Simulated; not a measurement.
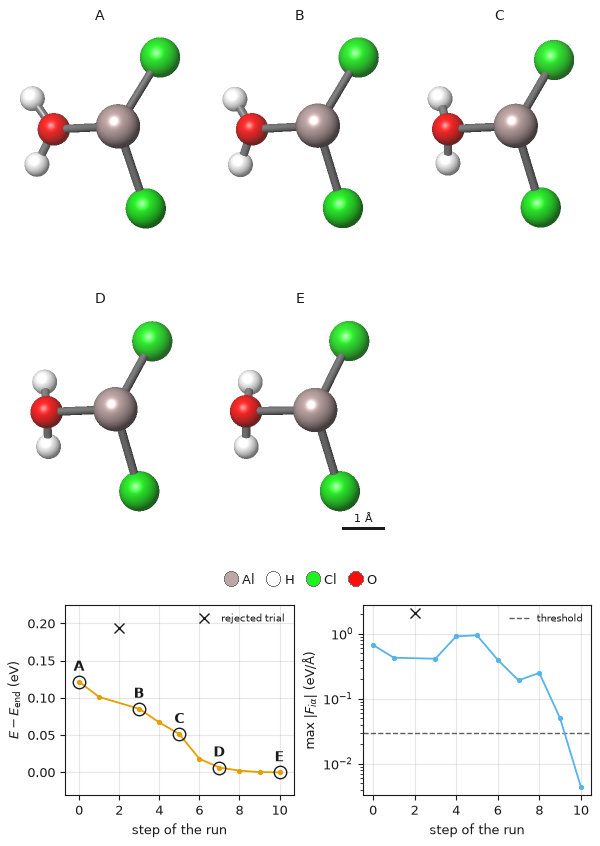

Frames of a relaxation of AlH2OCl2 (multiplicity 2), marked on the history of the run. A ball-and-stick model, seen at a tilt.

The run was meant to prepare an end point of a later path (reaction) calculation, from a guessed geometry; whether the relaxed structure still is that end point isn't judged here.

Theory: UKS PBE0/def2-SVP.

The input:
```yaml
crystal:
  periodic: [false, false, false]
  atoms:
    - { symbol: Al, position_ang: [-0.013447, -0.746459, 0.020809] }
    - { symbol: H, position_ang: [0.719201, -0.11199, 2.599246] }
    - { symbol: Cl, position_ang: [1.668263, 0.437807, -0.554209] }
    - { symbol: Cl, position_ang: [-1.983417, 0.01577, -0.3476] }
    - { symbol: O, position_ang: [-0.035463, -0.227247, 1.976662] }
    - { symbol: H, position_ang: [-0.869538, -0.168982, 2.462192] }
magnetization:
  spin_polarized: true
  initial_magnetization: 1
basis:
  gaussian: { orbitals: def2-SVP }
hamiltonian:
  xc: pbe0
relax:
  f_tol: 0.03
  max_steps: 50
```

Command:
```bash
dft run input.yaml --threads 2 --pin off --max-ram 3072MiB --backend cpu --events-out ev --progress --plain --runs-dir out
```

Q: What happens along the run?

A: The atom that moves furthest after the best rigid fit is H2 (0.43 Å). By element the largest moves are H 0.43 Å, O 0.31 Å, Cl 0.30 Å, Al 0.10 Å. Some distances before and after: Al1–Cl3 2.136 → 2.159 Å, H2–O5 0.985 → 0.972 Å, O5–H6 0.967 → 0.973 Å, Al1–O5 2.024 → 2.019 Å. Bond angles that change, for instance: Al1–O5–H2 129.2° → 106.8°, Al1–O5–H6 120.7° → 106.6°, Cl3–Al1–O5 97.3° → 92.3°. After 9 accepted moves (10 points after the start) the energy has fallen by 0.122 eV. The largest force component goes from 0.67 to 0.0044 eV/Å. The line search rejected the trial step at point 2 of the run, counted from 0. Cost: 28 s on 2 threads of Arm Neoverse V1, with other jobs on the host, peak memory 0.22 GiB. From step 0 to 3: O5 moves most (0.11 Å), energy −0.036 eV. From step 3 to 5: H6 moves most (0.19 Å), energy −0.034 eV. From step 5 to 7: H2 moves most (0.11 Å), energy −0.045 eV. From step 7 to 10: H2 moves most (0.13 Å), energy −0.006 eV.

| step | E − E(0), eV | largest force component, eV/Å | note |
| --- | --- | --- | --- |
| 0 | 0.0000 | 0.6714 |  |
| 1 | -0.0204 | 0.4278 |  |
| 2 | 0.0724 | 2.0537 | rejected |
| 3 | -0.0363 | 0.4124 |  |
| 4 | -0.0546 | 0.9132 |  |
| 5 | -0.0703 | 0.9461 |  |
| 6 | -0.1035 | 0.3970 |  |
| 7 | -0.1152 | 0.1917 |  |
| 8 | -0.1194 | 0.2496 |  |
| 9 | -0.1213 | 0.0502 |  |
| 10 | -0.1217 | 0.0044 |  |
